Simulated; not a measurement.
## Sn$_{2}$Sb: single-point calculation

The run: single-point calculation of Sn$_{2}$Sb (I4mm, 6 atoms in the cell). Method and program: DFT, PBEsol, plane waves, PAW, no spin polarisation.

The structure is a generated one, with these elements put on the sites of a known structure type; it need not be a known phase. Figures and captions count atoms from 1; the log counts them from 0 in places.

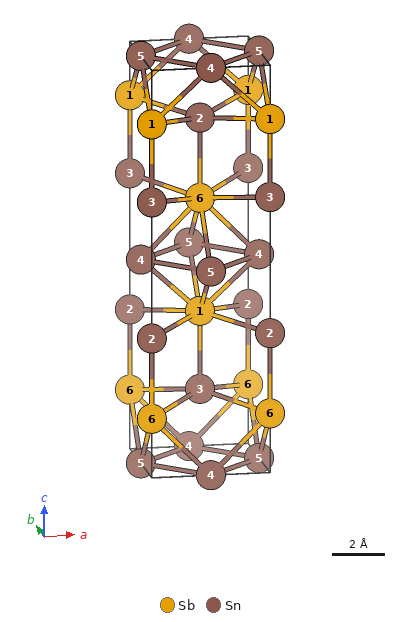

The structure as given in the input (ball-and-stick view of the cell 2 times as large as that of the calculation, set on its symmetry axes, seen slightly off an axis; atoms are numbered from 1 in the order of the input).

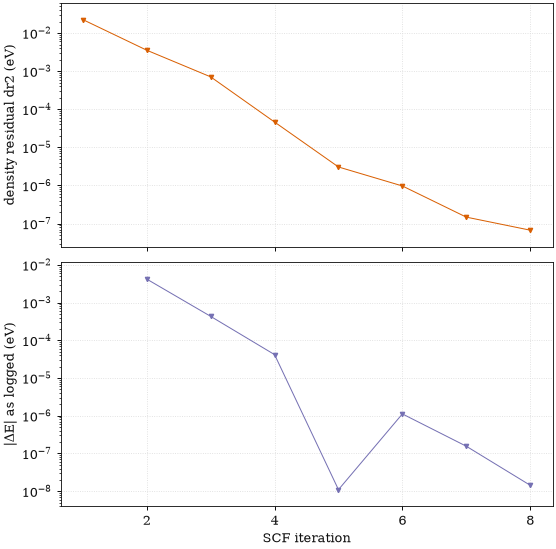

Convergence of the self-consistent field: density residual dr2 and size of the energy change against the SCF iteration. The residual falls at every step.

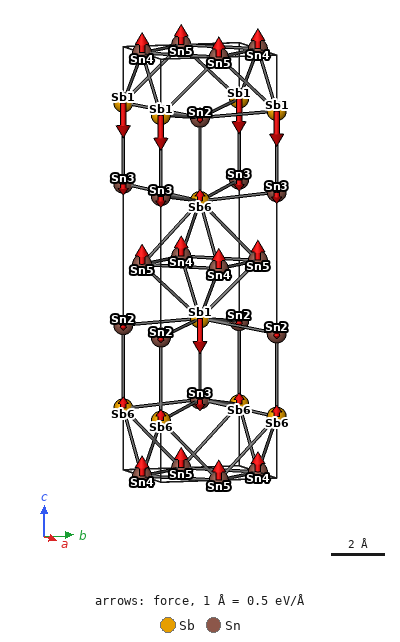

Forces on the atoms as red arrows (ball-and-stick view of the cell 2 times as large as that of the calculation, set on its symmetry axes, seen slightly off an axis; atoms are numbered from 1 in the order of the input). The largest act on Sb1 (0.69 eV/Å); Sn4, Sn5 (0.40 eV/Å); Sn3 (0.23 eV/Å); Sb6 (0.23 eV/Å). The geometry is not a stationary point of this energy.

The input and output of the run follow.

### The input
```yaml
crystal:
  lattice:
    - [0.0, 4.646818, 0.0]
    - [4.646818, 0.0, 0.0]
    - [2.323409, 2.323409, -8.119546]
  atoms:
    - { symbol: Sb, position: [0.1322, 0.1322, 0.7356] }
    - { symbol: Sn, position: [0.658, 0.658, 0.684] }
    - { symbol: Sn, position: [0.3238, 0.3238, 0.3524] }
    - { symbol: Sn, position: [0.5, 0.0, 0.0] }
    - { symbol: Sn, position: [0.0, 0.5, 0.0] }
    - { symbol: Sb, position: [0.8549, 0.8549, 0.2902] }
  symmetry: { tolerance: 0.0003 }
kpoints:
  mp_grid: { grid: [4, 4, 4], shift: [0, 0, 0] }
magnetization:
  spin_polarized: false
scf:
  occupations: { method: cold, width: 0.0293 }
  eigensolver: { kind: davidson }
hamiltonian:
  pseudopotentials: { kind: paw }
  xc: pbesol
basis:
  ecutwfc: 420
  precision: f64
  xc_grid: 1
output:
  forces: true
  stress: true
  eigenvalues: true
```

Launch command:
```bash
dft run input.yaml --threads 1 --pin off --max-ram 2560MiB --backend cpu --events-out ev --progress --plain --runs-dir out
```

### The program's output
```
Engine: dft, aarch64-unknown-linux-gnu
Pseudopotentials: kind: paw
Pseudopotential: Sb, paw, valence charge 15, recommended cutoff 420 eV (normal), Sb.paw
Pseudopotential: Sn, paw, valence charge 14, recommended cutoff 420 eV (normal), Sn.paw
Functional definition: PBEsol
  exchange = pbesol_x
  correlation = pbesol_c
Crystal: 6 atoms, lattice volume = 175.325 Å³
Basis set: ecut = 420 eV, 3419 PW (Γ)
Bands: 52, of which v1, the nominal top of the filled ones, is band 43 counted from 1 (42 counted from 0)
Symmetry: 8 space group operations
Space group: I4mm (ITA 107), of the structure as read, at distance tolerance 1.7e-3 Å
k-points: 13 of 64 (time reversal used)
Non-local potential: Sb, projectors of the file, l = 0: 2, l = 1: 2, l = 2: 2, l = 3: 2
Non-local potential: Sn, projectors of the file, l = 0: 2, l = 1: 2, l = 2: 2, l = 3: 2
PAW form: soft (Blöchl's): semilocal exchange-correlation on the pseudo side does not see the compensation charge
PAW frozen core: Sb, regenerated for the run's functional, and the local potential with it (the file was generated under x = pbe(κ = 0.804, μ = 0.2195149727645171), c = pbe(β = 0.06672455060314922))
PAW frozen core: Sn, regenerated for the run's functional, and the local potential with it (the file was generated under x = pbe(κ = 0.804, μ = 0.2195149727645171), c = pbe(β = 0.06672455060314922))
PAW one-centre angular grid: Sb, 590 points (default); XC on 64 Gauss nodes
PAW one-centre angular grid: Sn, 590 points (default); XC on 64 Gauss nodes
Initial density: superposition of atomic densities (neutral atoms: chi_scale 0, normalization atom), corrected by the library's trained network
Initial wavefunctions: pseudopotential atomic-orbital guess
Functional: x = pbesol(κ = 0.804, μ = 0.12345679012345678), c = pbesol(β = 0.046)
SCF iter   1: F=—  HF=-36614.716107 eV  |F-HF|=—  |Δ(HF+E_count)|=         —  Δρ=3.38e-3  dr2=2.25e-2  ethr=1.77e-3  ⟨swp⟩=8.8  Hψ=2844  notcnv=0
preconditioner: auto → Resta (q_TF=auto, 2.423 Å⁻¹)  ε∞=2.7  [insulator: Δε(μ)=0.030 eV  Ē_g=17.233 eV  σ=0.029 eV  W_gap=0.57  n_scr=42 (ndim 8)  ℏωp=22.8 eV  f_vac=0.003  D(μ)=7.57/eV (n_scr^D=54)  ε∞_Penn≈2.7]
SCF iter   2: F=—  HF=-36614.711907 eV  |F-HF|=—  |Δ(HF+E_count)|=   4.20e-3  S|Δr|=    0.00e0  Δρ=1.40e-3  dr2=3.54e-3  ethr=2.62e-5  ⟨swp⟩=6.4  Hψ=1901  notcnv=0  defer=11
SCF iter   3: F=—  HF=-36614.711475 eV  |F-HF|=—  |Δ(HF+E_count)|=   4.32e-4  S|Δr|=    0.00e0  Δρ=5.99e-4  dr2=7.08e-4  ethr=4.12e-6  ⟨swp⟩=4.1  Hψ=1372  notcnv=0  defer=2
automatic band count: iteration 3 solves 50 bands in place of 52: the levels show a gap, and the empty bands left out lie too high to hold charge; the band table lists the bands solved (type scf.n_extra_bands for more)
iter 4 solved again at ethr=5.92e-8 eV; its pass at ethr=8.24e-7 eV (dr2=5.09e-5 eV) is discarded
SCF iter   4: F=—  HF=-36614.711433 eV  |F-HF|=—  |Δ(HF+E_count)|=   4.18e-5  S|Δr|=    0.00e0  Δρ=1.88e-4  dr2=4.62e-5  ethr=5.92e-8  ⟨swp⟩=4.3  Hψ=3046  notcnv=0
automatic band count: iteration 4 solves 49 bands in place of 50: the levels show a gap, and the empty bands left out lie too high to hold charge; the band table lists the bands solved (type scf.n_extra_bands for more)
eigensolver tolerance schedule: the retry pair's looser diagonalisation over-reported the residual by 0.10 of it (diagonalisation noise at 0.11 of the residual, at the tolerance the schedule requests for it); recorded, not acted on — ethr = c·dr2/N_el stays at c = 1.0e-1
SCF iter   5: F=—  HF=-36614.711433 eV  |F-HF|=—  |Δ(HF+E_count)|=   1.10e-8  S|Δr|=    0.00e0  Δρ=3.65e-5  dr2=3.06e-6  ethr=5.37e-8  ⟨swp⟩=3.3  Hψ=1254  notcnv=0
SCF iter   6: F=—  HF=-36614.711434 eV  |F-HF|=—  |Δ(HF+E_count)|=   1.12e-6  S|Δr|=    0.00e0  Δρ=1.60e-5  dr2=9.72e-7  ethr=3.56e-9  ⟨swp⟩=4.8  Hψ=1909  notcnv=0
SCF iter   7: F=—  HF=-36614.711434 eV  |F-HF|=—  |Δ(HF+E_count)|=   1.56e-7  S|Δr|=    0.00e0  Δρ=5.85e-6  dr2=1.48e-7  ethr=1.13e-9  ⟨swp⟩=4.2  Hψ=1354  notcnv=0  defer=1
SCF iter   8: F=-36614.711434 eV  HF=-36614.711434 eV  |F-HF|=6.16e-8  |Δ(HF+E_count)|=   1.44e-8  S|Δr|=    0.00e0  Δρ=3.96e-6  dr2=6.73e-8  ethr=1.72e-10  ⟨swp⟩=4.3  Hψ=1780  notcnv=0
SCF 1 converged in 8 iterations: F = -36614.711434 eV  dr2 = 6.73e-8
  Residual-converged pass: ⟨swp⟩=4.1  Hψ=1513  notcnv=0  max |occ|·‖R‖ = 5.7e-6 eV (tolerance 6.7e-6 eV)  dr2=7.03e-8  dr2_onsite=4.39e-9  max |Δocc| = 1.8e-10
  greatest PAW one-centre occupation: 0.996 electrons in one spin orbital (limit 2), on the Sb atom at site 0 (counted from 0), in its partial waves of l = 2
SCF converged after 8 iterations
Stability not checked: this state was not tested for a lower state beside it, because cold or Methfessel-Paxton smearing, or corrected tetrahedra, fill the levels in a way that the test cannot read (fill_not_monotonic; see scf.lower_state_search)
Free energy (F): -36614.711434 eV
Harris-Foulkes:  -36614.711434 eV  (|F-HF|=6.16e-8)
Internal energy: -36614.711622 eV  (E = F + TS)
E sigma→0 (E₀):  -36614.711497 eV
Entropy (-TS):   0.000189 eV (0.031 meV/atom)
Fermi energy:    9.973904 eV
--- Per-component energies (eV) ---
  E_band       = -711.799693
  E_kinetic    = 1158.273635
  E_local      = -6856.394128  (includes V_loc(G=0)·N_el)
  E_nonlocal   = 603.282743
  E_hartree    = 3677.469723
  E_xc         = -1793.886789
  E_vxc        = -582.298353  (∫ρ·V_xc dr)
  E_paw        = -25249.077431  (= ΣΔE_a)
  E_vpaw       = -2389.606998  (= ΣTr[D̂ρ^β])
  E_aug_tail   = -0.000005  (compensation charges beyond the density's cutoff)
  E_ewald      = -8156.182442
  E_core_change = 1.803073  (= ΣΔE_core)
  E_smearing   = 0.000189  (= −TS)
  E_closure    = -0.000000  (closes the sum)
  Σ components = -36614.711434   (vs F -36614.711434, Δ=0.00e0)
--- Forces (eV/Å), atoms counted from 1 ---
  atom   1  Sb     0.00000000     0.00000000     0.69243991
  atom   2  Sn     0.00000000     0.00000000     0.11019512
  atom   3  Sn     0.00000000     0.00000000     0.23248312
  atom   4  Sn    -0.00000000     0.00000000    -0.40217905
  atom   5  Sn     0.00000000     0.00000000    -0.40217905
  atom   6  Sb     0.00000000     0.00000000    -0.23074150
  max |Σ_I F_I| component: 1.85e-5 eV/Å
--- Stress (GPa, compression-positive) ---
       -1.509073       0.000000      -0.000000
        0.000000      -1.509073       0.000000
       -0.000000      -0.000000      -0.514590
  P = ⅓ Tr σ = -1.1776 GPa (-11.776 kbar)
--- Band table (eV; the first three rows and the last of 13) ---
  k-point 0: bands = ["-19.0349", "-19.0345", "-19.0311", "-19.0311", "-19.0306", "-18.8316", "-18.8268", "-18.8268", "-18.8212", "-18.8189", "-11.7913", "-11.7236", "-11.7010", "-11.7010", "-11.6997", "-11.6475", "-11.6413", "-11.6413", "-11.6342", "-11.6272", "-11.6096", "-11.6076", "-11.6076", "-11.6071", "-11.6003", "-11.5839", "-11.5777", "-11.5777", "-11.5748", "-11.5090", "-1.7794", "-0.0141", "1.5368", "4.0283", "4.7372", "5.3281", "6.5077", "6.5077", "7.4621", "7.4621", "8.0565", "9.0098", "10.2773", "10.3975", "10.5525", "10.5525", "11.5488", "12.4620", "12.4620"]
  k-point 1: bands = ["-19.0349", "-19.0345", "-19.0311", "-19.0311", "-19.0306", "-18.8316", "-18.8268", "-18.8268", "-18.8212", "-18.8189", "-11.7913", "-11.7236", "-11.7007", "-11.7007", "-11.7003", "-11.6480", "-11.6406", "-11.6406", "-11.6343", "-11.6247", "-11.6115", "-11.6110", "-11.6110", "-11.6059", "-11.6002", "-11.5845", "-11.5753", "-11.5753", "-11.5749", "-11.5090", "-1.6805", "-0.4137", "2.1381", "3.9968", "4.7087", "5.3265", "6.3659", "6.3659", "6.7900", "7.8150", "7.8150", "9.2789", "10.0849", "10.0849", "10.4724", "11.1150", "12.5180", "12.5180", "12.5206"]
  k-point 2: bands = ["-19.0349", "-19.0345", "-19.0311", "-19.0311", "-19.0306", "-18.8316", "-18.8268", "-18.8268", "-18.8212", "-18.8189", "-11.7913", "-11.7236", "-11.7008", "-11.7003", "-11.7003", "-11.6484", "-11.6398", "-11.6398", "-11.6344", "-11.6208", "-11.6148", "-11.6143", "-11.6143", "-11.6046", "-11.6002", "-11.5853", "-11.5750", "-11.5732", "-11.5732", "-11.5090", "-1.5332", "-0.7629", "2.7794", "4.0686", "4.3835", "5.3249", "6.1650", "6.2648", "6.2648", "8.2415", "8.2415", "8.9399", "9.5514", "9.5514", "10.5569", "12.6251", "12.6251", "13.1324", "13.1785"]
  k-point 12: bands = ["-19.0357", "-19.0317", "-19.0314", "-19.0314", "-19.0296", "-18.8307", "-18.8272", "-18.8272", "-18.8219", "-18.8162", "-11.7301", "-11.7301", "-11.7159", "-11.6866", "-11.6532", "-11.6532", "-11.6419", "-11.6382", "-11.6270", "-11.6192", "-11.6165", "-11.6165", "-11.6088", "-11.6088", "-11.6086", "-11.6026", "-11.5979", "-11.5789", "-11.5633", "-11.5633", "0.3706", "0.9769", "2.3243", "2.3243", "2.8822", "3.1499", "5.3650", "5.3650", "5.8695", "6.3053", "7.4190", "7.4190", "9.1439", "9.9933", "11.3761", "11.3761", "13.5736", "14.0273", "14.8254"]
```

### Key numbers

- outcome: converged
- space group (tolerance 0.01 Å): I4mm (107)
- electrons treated: 86
- free energy: −36614.7114 eV
- Fermi energy: 9.974 eV
- pressure: −1.18 GPa
- largest force (length of the vector): 0.692 eV/Å
- hardware: 1 thread of Arm Neoverse V1, 24 GiB of memory available, shared host
- wall time: 21 s
- peak memory: 0.38 GiB

### Remarks

Settings chosen away from the usual ones: scf.eigensolver.kind set to davidson; basis.precision set to f64; basis.xc_grid set to 1.
